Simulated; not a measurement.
# The band structure of BiBr₃ monolayer

BiBr₃ monolayer; a = 7.162 Å in the plane. The bands below were taken from a PBE calculation by the program (a plane-wave cutoff of 420 eV and 12 × 12 × 1 k-points). Zero is the top of the valence band.

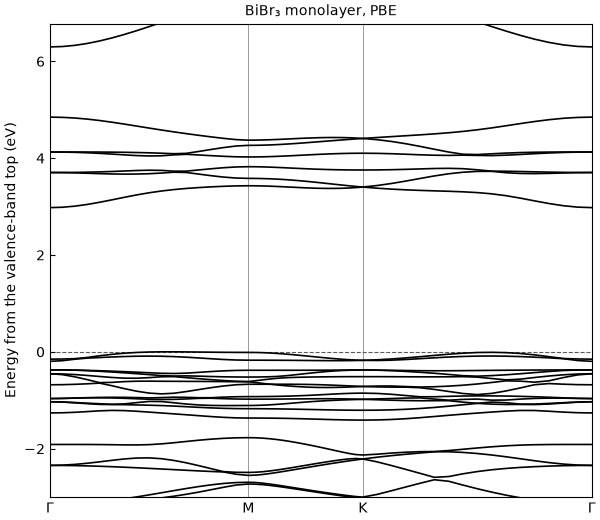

On the lines shown, the highest filled state is between M and Γ (about 37 % of the way from M), the lowest empty one at Γ. That makes an indirect gap of 2.98 eV. Vertical transitions start at 3.13 eV, at Γ. Another maximum, between Γ and K (about 44 % of the way from Γ), lies only 10 meV lower. The top valence bands (2 of them) reach down to −0.2 eV. A gap of 0.2 eV parts them from the next set. Gaps from PBE tend to fall short of measured ones, often by a third or more. Spin–orbit coupling is left out.

```
point  highest filled (eV)  lowest empty (eV)  difference (eV)
    Γ                −0.15               2.98             3.13
    M                −0.01               3.43             3.44
    K                −0.18               3.40             3.58
```

The run (SCF, bands and DOS, PBE-D3(BJ), BiBr3, 8 atoms, k-mesh 12×12×1, cutoff 420 eV) took 37 s on 4 threads of Arm Neoverse V2, shared host.
